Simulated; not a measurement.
# Geometry relaxation of C₄H₁₁NSi (part 2 of 2)

The same run, continued: C₄H₁₁NSi; RKS PBE0-D4/def2-TZVP. The geometry: PBE-D4/def2-SVP start.

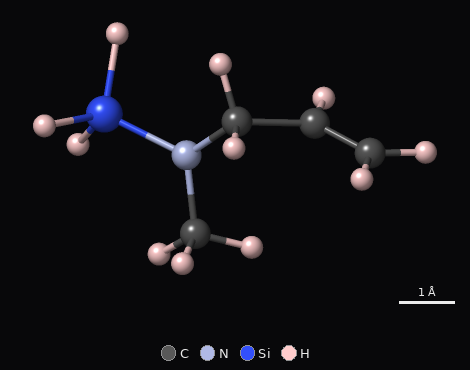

**Figure 1.** The geometry at step 6 of the log (ball-and-stick view, seen at a tilt).

Trajectory as extended XYZ, continued:
```
17
Properties=species:S:1:pos:R:3:forces:R:3 step=3 energy=-13686.69852
C    -0.6318   -0.7080   -2.6175   -0.0415  -0.0324   0.0260
C    -0.4437    0.2070   -1.6789   -0.0402  -0.0259   0.0557
C     0.6206    0.1407   -0.6281    0.0228   0.0213  -0.0288
N     0.0754    0.2095    0.7131    0.0386   0.0413   0.0387
C    -0.6964   -0.9478    1.1040   -0.0122  -0.0082  -0.0048
Si    0.7985    1.2142    1.9086   -0.0425  -0.0343  -0.0620
H    -0.0023   -1.5906   -2.6774    0.0188  -0.0051  -0.0113
H    -1.4249   -0.6184   -3.3506    0.0220   0.0178  -0.0290
H    -1.1026    1.0704   -1.6193    0.0031   0.0251  -0.0120
H     1.3018    0.9880   -0.7665    0.0171   0.0126   0.0055
H     1.2184   -0.7724   -0.7749    0.0081  -0.0109   0.0029
H    -0.0869   -1.8621    1.1609    0.0106  -0.0066  -0.0026
H    -1.1491   -0.7841    2.0840   -0.0050   0.0006   0.0123
H    -1.5047   -1.1342    0.3903   -0.0115  -0.0013  -0.0065
H     2.0113    0.6434    2.5727    0.0125  -0.0099   0.0036
H     1.2058    2.4806    1.2467    0.0050   0.0120   0.0009
H    -0.2083    1.4634    2.9728   -0.0057   0.0039   0.0112
17
Properties=species:S:1:pos:R:3:forces:R:3 step=4 energy=-13686.69852
C    -0.6319   -0.7079   -2.6174   -0.0411  -0.0322   0.0260
C    -0.4435    0.2072   -1.6791   -0.0411  -0.0263   0.0558
C     0.6206    0.1407   -0.6281    0.0239   0.0209  -0.0283
N     0.0753    0.2095    0.7130    0.0369   0.0405   0.0382
C    -0.6963   -0.9479    1.1040   -0.0115  -0.0077  -0.0049
Si    0.7983    1.2143    1.9085   -0.0422  -0.0341  -0.0616
H    -0.0027   -1.5907   -2.6771    0.0186  -0.0050  -0.0111
H    -1.4249   -0.6182   -3.3506    0.0220   0.0179  -0.0290
H    -1.1021    1.0709   -1.6197    0.0031   0.0249  -0.0122
H     1.3020    0.9879   -0.7664    0.0172   0.0125   0.0056
H     1.2183   -0.7725   -0.7748    0.0078  -0.0105   0.0027
H    -0.0866   -1.8621    1.1609    0.0101  -0.0068  -0.0022
H    -1.1488   -0.7842    2.0842   -0.0049   0.0002   0.0124
H    -1.5048   -1.1347    0.3906   -0.0104  -0.0001  -0.0068
H     2.0111    0.6435    2.5726    0.0125  -0.0100   0.0036
H     1.2056    2.4807    1.2466    0.0049   0.0120   0.0007
H    -0.2084    1.4634    2.9727   -0.0059   0.0039   0.0112
17
Properties=species:S:1:pos:R:3:forces:R:3 step=5 energy=-13686.69758 accepted=F
C    -0.6416   -0.7165   -2.6079    0.0639   0.0689  -0.1169
C    -0.4534    0.2004   -1.6714    0.0317   0.0321  -0.0118
C     0.6170    0.1408   -0.6270   -0.0532  -0.0367   0.0106
N     0.0752    0.2099    0.7151   -0.0056  -0.0085  -0.0001
C    -0.6952   -0.9483    1.1069    0.0019   0.0097  -0.0029
Si    0.7973    1.2137    1.9056    0.0094   0.0203   0.0333
H    -0.0031   -1.5917   -2.6750   -0.0104  -0.0443   0.0283
H    -1.4038   -0.6049   -3.3708   -0.0392  -0.0361   0.0501
H    -1.0989    1.0745   -1.6260   -0.0253   0.0089   0.0072
H     1.2963    0.9885   -0.7692    0.0068   0.0239  -0.0113
H     1.2151   -0.7715   -0.7727    0.0218  -0.0271  -0.0039
H    -0.0843   -1.8612    1.1587    0.0163  -0.0250   0.0009
H    -1.1431   -0.7870    2.0891   -0.0085   0.0031   0.0262
H    -1.5066   -1.1339    0.3973   -0.0194   0.0000  -0.0199
H     2.0107    0.6418    2.5678    0.0171  -0.0066   0.0067
H     1.2053    2.4812    1.2465    0.0034   0.0129  -0.0087
H    -0.2058    1.4639    2.9729   -0.0107   0.0044   0.0122
17
Properties=species:S:1:pos:R:3:forces:R:3 step=6 energy=-13686.69935
C    -0.6353   -0.7116   -2.6138   -0.0089  -0.0018   0.0003
C    -0.4485    0.2043   -1.6754    0.0049   0.0090  -0.0064
C     0.6193    0.1416   -0.6278   -0.0057  -0.0078  -0.0033
N     0.0757    0.2099    0.7142    0.0067   0.0039   0.0094
C    -0.6958   -0.9484    1.1047   -0.0058  -0.0030  -0.0017
Si    0.7973    1.2140    1.9076   -0.0050  -0.0016  -0.0044
H    -0.0059   -1.5949   -2.6719    0.0031   0.0017  -0.0010
H    -1.4156   -0.6136   -3.3600    0.0045  -0.0024   0.0052
H    -1.0993    1.0751   -1.6252    0.0008  -0.0026  -0.0012
H     1.2995    0.9900   -0.7678   -0.0012   0.0016  -0.0010
H     1.2182   -0.7713   -0.7740    0.0012  -0.0008   0.0004
H    -0.0852   -1.8625    1.1571    0.0006   0.0001  -0.0011
H    -1.1454   -0.7871    2.0870    0.0017  -0.0012   0.0014
H    -1.5069   -1.1333    0.3932    0.0005   0.0032  -0.0003
H     2.0115    0.6419    2.5701    0.0024  -0.0013   0.0010
H     1.2052    2.4821    1.2478    0.0004   0.0024   0.0005
H    -0.2077    1.4636    2.9742   -0.0001   0.0006   0.0023
17
Properties=species:S:1:pos:R:3:forces:R:3 step=7 energy=-13686.69938
C    -0.6358   -0.7157   -2.6106   -0.0082  -0.0056  -0.0043
C    -0.4472    0.2038   -1.6761   -0.0010   0.0108  -0.0046
C     0.6207    0.1440   -0.6287   -0.0066   0.0025   0.0023
N     0.0772    0.2114    0.7136   -0.0016  -0.0070   0.0094
C    -0.6972   -0.9463    1.1015    0.0026   0.0039  -0.0070
Si    0.7984    1.2130    1.9093   -0.0095  -0.0013  -0.0037
H    -0.0074   -1.5999   -2.6658    0.0036   0.0020  -0.0009
H    -1.4167   -0.6197   -3.3564    0.0048  -0.0025   0.0049
H    -1.0976    1.0750   -1.6292    0.0013  -0.0013   0.0009
H     1.2978    0.9948   -0.7692    0.0034  -0.0009   0.0010
H     1.2220   -0.7672   -0.7748    0.0032  -0.0037   0.0000
H    -0.0897   -1.8626    1.1484    0.0064  -0.0036  -0.0020
H    -1.1433   -0.7882    2.0855   -0.0019   0.0041   0.0121
H    -1.5107   -1.1254    0.3918   -0.0044   0.0009  -0.0060
H     2.0137    0.6412    2.5699    0.0032  -0.0012  -0.0009
H     1.2033    2.4838    1.2529    0.0025   0.0025   0.0008
H    -0.2065    1.4576    2.9777    0.0021   0.0003  -0.0020
17
Properties=species:S:1:pos:R:3:forces:R:3 step=8 energy=-13686.69941
C    -0.6357   -0.7165   -2.6099    0.0022   0.0010  -0.0047
C    -0.4471    0.2042   -1.6766   -0.0043   0.0015   0.0005
C     0.6202    0.1445   -0.6286    0.0022   0.0040   0.0009
N     0.0766    0.2117    0.7137   -0.0038  -0.0048   0.0014
C    -0.6978   -0.9460    1.1012   -0.0001   0.0026  -0.0030
Si    0.7981    1.2129    1.9094    0.0001   0.0019  -0.0017
H    -0.0054   -1.5993   -2.6655   -0.0011  -0.0008   0.0029
H    -1.4166   -0.6219   -3.3556    0.0008  -0.0010   0.0003
H    -1.0977    1.0753   -1.6303   -0.0004  -0.0010   0.0016
H     1.2978    0.9949   -0.7686    0.0021  -0.0008   0.0012
H     1.2215   -0.7669   -0.7744    0.0007  -0.0013  -0.0002
H    -0.0902   -1.8625    1.1459    0.0015  -0.0009  -0.0011
H    -1.1423   -0.7887    2.0864    0.0002   0.0008   0.0034
H    -1.5124   -1.1238    0.3922   -0.0015  -0.0003  -0.0008
H     2.0144    0.6406    2.5682    0.0000  -0.0009   0.0006
H     1.2036    2.4841    1.2540   -0.0005   0.0008  -0.0002
H    -0.2060    1.4573    2.9784    0.0016  -0.0006  -0.0011
```

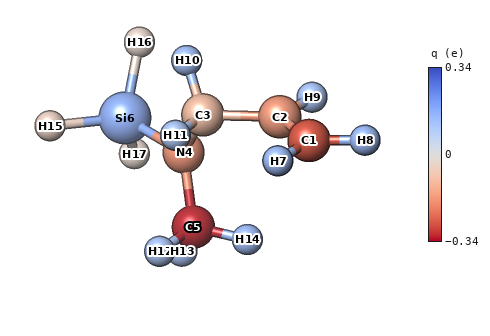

**Figure 2.** Mulliken charges, as the colour of each atom (ball-and-stick view, seen at a tilt; atoms are numbered from 1 in the order of the input; Mulliken charges depend strongly on the basis). By element: C −0.32 to −0.10, N −0.19, Si +0.18 and H −0.05 to +0.14 e.

This output came from the following input.

Input:
```yaml
crystal:
  periodic: [false, false, false]
  atoms:
    - {symbol: C, position_ang: [-0.646095, -0.718977, -2.648678]}
    - {symbol: C, position_ang: [-0.451819, 0.201741, -1.689565]}
    - {symbol: C, position_ang: [0.626136, 0.136268, -0.635467]}
    - {symbol: N, position_ang: [0.084884, 0.200228, 0.719295]}
    - {symbol: C, position_ang: [-0.701930, -0.956929, 1.114759]}
    - {symbol: Si, position_ang: [0.813400, 1.230144, 1.933678]}
    - {symbol: H, position_ang: [-0.003479, -1.614135, -2.721280]}
    - {symbol: H, position_ang: [-1.443692, -0.613673, -3.401022]}
    - {symbol: H, position_ang: [-1.117750, 1.082822, -1.623659]}
    - {symbol: H, position_ang: [1.313700, 1.000797, -0.775820]}
    - {symbol: H, position_ang: [1.244002, -0.784450, -0.793770]}
    - {symbol: H, position_ang: [-0.096103, -1.895078, 1.184769]}
    - {symbol: H, position_ang: [-1.171392, -0.784881, 2.104640]}
    - {symbol: H, position_ang: [-1.518905, -1.149686, 0.385100]}
    - {symbol: H, position_ang: [2.043951, 0.669129, 2.621149]}
    - {symbol: H, position_ang: [1.218247, 2.513252, 1.260041]}
    - {symbol: H, position_ang: [-0.212152, 1.483128, 3.005731]}
basis:
  gaussian: {orbitals: def2-TZVP}
hamiltonian: {xc: pbe0, dispersion: d4}
relax: {f_tol: 0.005, max_steps: 150}
```

Run as:
```bash
dft run in.yaml --threads 4 --pin off --events-out ev --progress --plain --max-ram 11315MiB
```

Results in brief:

| quantity | value |
| --- | --- |
| outcome | converged |
| total energy | −13686.6994 eV |
| mean-field energy | −13686.3678 eV |
| dispersion energy | −0.3316 eV |
| SCF solution under orbital rotations | stable |
| largest force (length of the vector) at the end | 0.006 eV/Å |
| dipole moment | 0.86 D |
| hardware | 4 threads of Arm Neoverse V1, 23 GiB of memory available, shared host |
| wall time | 61 s (CPU time 3.9 min) |
| peak memory | 0.85 GiB |
